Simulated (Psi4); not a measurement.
# H2SO4 (sulfuric acid) at PBE/def2-SVP

Aim: the energy change on altering one bond length of H2SO4 (sulfuric acid) at PBE/def2-SVP, from 2 runs. 

Program for the calculation: Psi4 1.11.

10 further runs of the same task are left out: 9 that didn't finish, 1 set aside as unsound or not needed.

## 1. The molecule

The species is H2SO4 (7 atoms), meant as a singlet with charge 0. As SMILES, `O=S(=O)(O)O`. Geometry: relaxed at PBE0-D4/def2-TZVP. This is one conformer, not always the lowest.

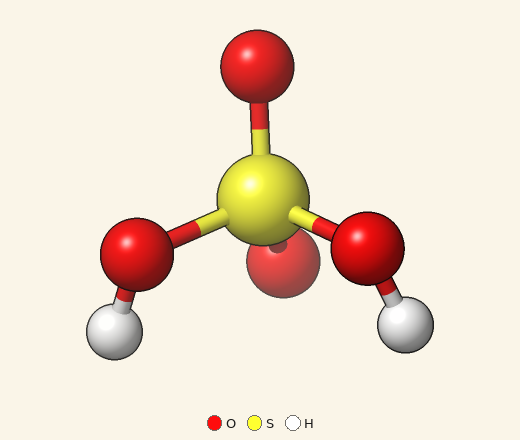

The structure, seen from a chosen angle (oxygen red, sulfur yellow, hydrogen white).

## 2. A single-point energy at PBE/def2-SVP

Contents of input.json:

```json
{
  "schema_name": "qcschema_input",
  "schema_version": 1,
  "molecule": {
    "schema_name": "qcschema_molecule",
    "schema_version": 2,
    "symbols": ["O", "S", "O", "O", "O", "H", "H"],
    "geometry": [0.71537472, -2.9897735, 1.61157734, -0.0475833, -0.88781223, 0.16646597, -1.77864802, -1.03214951, -1.89299535, -1.08508074, 1.1350262, 2.10039279, 2.45002992, 0.41279177, -0.82465758, -2.35473103, 2.14997921, 1.2681763, 2.10063846, 1.21195695, -2.42897837],
    "molecular_charge": 0,
    "molecular_multiplicity": 1,
    "fix_symmetry": "c1",
    "fix_com": true,
    "fix_orientation": true
  },
  "driver": "energy",
  "model": {
    "method": "pbe",
    "basis": "def2-SVP"
  },
  "keywords": {
    "puream": true,
    "e_convergence": 1e-09,
    "d_convergence": 1e-08,
    "scf_type": "pk",
    "dft_radial_points": 99,
    "dft_spherical_points": 590
  }
}
```

The run is started by

```bash
$ psi4 --qcschema input.json -n 1 --memory 2200MB
```

stdout:

```text
[...]
  Running in c1 symmetry.
[...]
  Nuclear repulsion =  290.883803957897442
[...]
  Multiplicity = 1
[...]
  Nalpha       = 25
  Nbeta        = 25
[...]
    Number of basis functions: 84
[...]
   @RKS iter   1:  -698.91125527698182    9.53063e-01   1.36632e-02 DIIS/ADIIS
[...]
   @RKS iter  13:  -699.38524045199688   -1.93268e-12   2.03296e-09 DIIS
[...]
    Orbital Energies [Eh]
    ---------------------
    Doubly Occupied:
       1A    -88.298882     2A    -18.825017     3A    -18.824889
       4A    -18.770188     5A    -18.764300     6A     -7.910343
       7A     -5.937393     8A     -5.936884     9A     -5.935254
      10A     -1.113782    11A     -0.986192    12A     -0.963051
      13A     -0.950456    14A     -0.638644    15A     -0.569539
      16A     -0.478594    17A     -0.449740    18A     -0.426678
      19A     -0.385038    20A     -0.362680    21A     -0.340242
      22A     -0.328689    23A     -0.291131    24A     -0.283856
      25A     -0.278226
[...]
  @RKS Final Energy:  -699.38524045199688
   => Energetics <=
    Nuclear Repulsion Energy =            290.8838039578974417
    One-Electron Energy =               -1541.4180233899639916
    Two-Electron Energy =                 611.6757792862672432
    DFT Exchange-Correlation Energy =     -60.5268003061976358
    Empirical Dispersion Energy =           0.0000000000000000
    VV10 Nonlocal Energy =                  0.0000000000000000
    Total Energy =                       -699.3852404519968786
[...]
 Multipole Moments:
 ------------------------------------------------------------------------------------
     Multipole            Electronic (a.u.)      Nuclear  (a.u.)        Total (a.u.)
 ------------------------------------------------------------------------------------
 L = 1.  Multiply by 2.5417464519 to convert [e a0] to [Debye]
 Dipole X            :         -1.6082036            1.3979817           -0.2102220
 Dipole Y            :         32.0039156          -30.6358998            1.3680158
 Dipole Z            :        -10.0592273            9.4571910           -0.6020363
 Magnitude           :                                                    1.5093403
[...]
```

The result, in JSON:

```text
{
 "driver": "energy",
 "model": {
  "method": "pbe",
  "basis": "def2-SVP"
 },
 "success": true,
 "return_result": -699.3852404519969,
 "properties": {
  "calcinfo_nbasis": 84,
  "calcinfo_nmo": 84,
  "calcinfo_nalpha": 25,
  "calcinfo_nbeta": 25,
  "calcinfo_natom": 7,
  "nuclear_repulsion_energy": 290.88380395789744,
  "return_energy": -699.3852404519969,
  "scf_one_electron_energy": -1541.418023389964,
  "scf_two_electron_energy": 611.6757792862672,
  "scf_xc_energy": -60.526800306197636,
  "scf_dipole_moment": [-0.21022197133003973, 1.3680157881983952, -0.6020362647811215],
  "scf_total_energy": -699.3852404519969,
  "scf_iterations": 13
 }
}
```

Wall time 11 s (1 thread of Intel Xeon 6975P-C (Granite Rapids), shared host); peak memory 1.1 GiB.

## 3. The distorted shape: energy and forces at PBE/def2-SVP

Contents of run.py:

```python
import psi4

psi4.set_memory(2200000000)
psi4.set_num_threads(1)
psi4.core.set_output_file('psi4.out', False)

m = psi4.geometry("""
0 1
O      2.10023595    -2.87430367     3.25915773
S      1.33727792    -0.77234241     1.81404637
O     -1.77864802    -1.03214951    -1.89299535
O      0.29978048     1.25049603     3.74797319
O      3.83489114     0.52826160     0.82292281
H     -0.96986981     2.26544903     2.91575670
H      3.48549968     1.32742678    -0.78139797
units bohr
symmetry c1
no_reorient
no_com
""")

psi4.set_options({
    'basis': 'def2-SVP',
    'puream': True,
    'e_convergence': 1e-09,
    'd_convergence': 1e-06,
    'scf_type': 'pk',
    'dft_radial_points': 99,
    'dft_spherical_points': 590,
    'maxiter': 100,
    'soscf': True,
    'soscf_start_convergence': 0.001,
})

result, w = psi4.gradient("pbe", return_wfn=True)
psi4.oeprop(w, "WIBERG_LOWDIN_INDICES", "DIPOLE", "MAYER_INDICES")
print('gradient / Eh bohr^-1')
print(result.np.round(6))
print(f'energy = {w.energy():.10f} Eh')
for k, v in sorted(psi4.core.scalar_variables().items()):
    print(f'{k:45s} {v:18.10f}')
```

The run is started by

```bash
$ python run.py
```

psi4.out, cut to the lines that bear on the results:

```text
[...]
  Running in c1 symmetry.
[...]
  Nuclear repulsion =  257.002557921669506
[...]
  Multiplicity = 1
[...]
  Nalpha       = 25
  Nbeta        = 25
[...]
    Number of basis functions: 84
[...]
   @RKS iter   1:  -698.51637933842130    6.26443e-01   1.47715e-02 DIIS/ADIIS
[...]
   @RKS iter  70:  -699.18424350408566   -8.46853e-10   2.64648e-07 SOKS, nmicro=conv
[...]
  @RKS Final Energy:  -699.18424350408566
   => Energetics <=
    Nuclear Repulsion Energy =            257.0025579216695064
    One-Electron Energy =               -1473.7999340357114306
    Two-Electron Energy =                 577.8681205381869859
    DFT Exchange-Correlation Energy =     -60.2549879282306264
    Empirical Dispersion Energy =           0.0000000000000000
    VV10 Nonlocal Energy =                  0.0000000000000000
    Total Energy =                       -699.1842435040856572
[...]
  -Total Gradient:
     Atom            X                  Y                   Z
    ------   -----------------  -----------------  -----------------
       1       -0.048977097458     0.110204067643    -0.086547292180
       2        0.077554028823    -0.024369973303     0.099234134414
       3        0.017192506108     0.000475652395     0.022098067165
       4       -0.000486444192    -0.037714724078    -0.066916072879
       5       -0.074089602320    -0.023058499617    -0.008798938967
       6        0.020820016989    -0.014621435028     0.012922497907
       7        0.007955450470    -0.010932038128     0.027978196387
[...]
 Multipole Moments:
 ------------------------------------------------------------------------------------
     Multipole            Electronic (a.u.)      Nuclear  (a.u.)        Total (a.u.)
 ------------------------------------------------------------------------------------
 L = 1.  Multiply by 2.5417464519 to convert [e a0] to [Debye]
 Dipole X            :        -60.6532090           59.5621530           -1.0910560
 Dipole Y            :         27.1196653          -25.7861672            1.3334981
 Dipole Z            :        -80.2927570           78.6555677           -1.6371893
 Magnitude           :                                                    2.3767644
[...]
```

On the terminal:

```text
gradient / Eh bohr^-1
[[-0.048977  0.110204 -0.086547]
 [ 0.077554 -0.02437   0.099234]
 [ 0.017193  0.000476  0.022098]
 [-0.000486 -0.037715 -0.066916]
 [-0.07409  -0.023058 -0.008799]
 [ 0.02082  -0.014621  0.012922]
 [ 0.007955 -0.010932  0.027978]]
energy = -699.1842435041 Eh
CURRENT ENERGY                                   -699.1842435041
CURRENT REFERENCE ENERGY                         -699.1842435041
DD SOLVATION ENERGY                                 0.0000000000
DFT FUNCTIONAL TOTAL ENERGY                      -699.1842435041
DFT TOTAL ENERGY                                 -699.1842435041
DFT VV10 ENERGY                                     0.0000000000
DFT XC ENERGY                                     -60.2549879282
GRID ELECTRONS ALPHA                               24.9999999141
GRID ELECTRONS BETA                                24.9999999141
GRID ELECTRONS TOTAL                               49.9999998282
NUCLEAR REPULSION ENERGY                          257.0025579217
ONE-ELECTRON ENERGY                             -1473.7999340357
PCM POLARIZATION ENERGY                             0.0000000000
PE ENERGY                                           0.0000000000
SCF ITERATION ENERGY                             -699.1842435041
SCF ITERATIONS                                     70.0000000000
SCF TOTAL ENERGY                                 -699.1842435041
TWO-ELECTRON ENERGY                               577.8681205382
XC GRID RADIAL POINTS                              99.0000000000
XC GRID SPHERICAL POINTS                          590.0000000000
XC GRID TOTAL POINTS                           386815.0000000000
```

Run time: 2 min. Hardware: 1 thread of Intel Xeon 6975P-C (Granite Rapids), shared host; peak memory 1 GiB.

## 4. Outcome

Level: PBE/def2-SVP.

| quantity | value |
| --- | --- |
| first shape: total energy | -699.38524 Eh |
| first shape: dipole moment | 3.84 D |
| first shape: HOMO energy | -7.57 eV |
| first shape: LUMO energy | -0.42 eV |
| first shape: HOMO–LUMO gap | 7.15 eV |
| distorted shape: total energy | -699.18424 Eh |
| distorted shape: dipole moment | 6.04 D |
| distorted shape: HOMO energy | -4.94 eV |
| distorted shape: LUMO energy | -4.94 eV |
| distorted shape: HOMO–LUMO gap | 0.00 eV |
| distorted shape: largest force on an atom | 7.633 eV/Å |
| energy change with the S2–O3 bond stretched from 1.426 to 2.566 Å | 5.469 eV |

**Reading.** One bond (distorted shape) is far stretched, which a spin-restricted single reference describes badly; a broken-symmetry solution may lie lower. With the S2–O3 bond stretched from 1.426 to 2.566 Å the energy rises by 5.47 eV (126 kcal/mol). The first shape isn't relaxed at this level, so the change isn't measured from a minimum. A restricted reference can't describe the breaking bond well at this length.
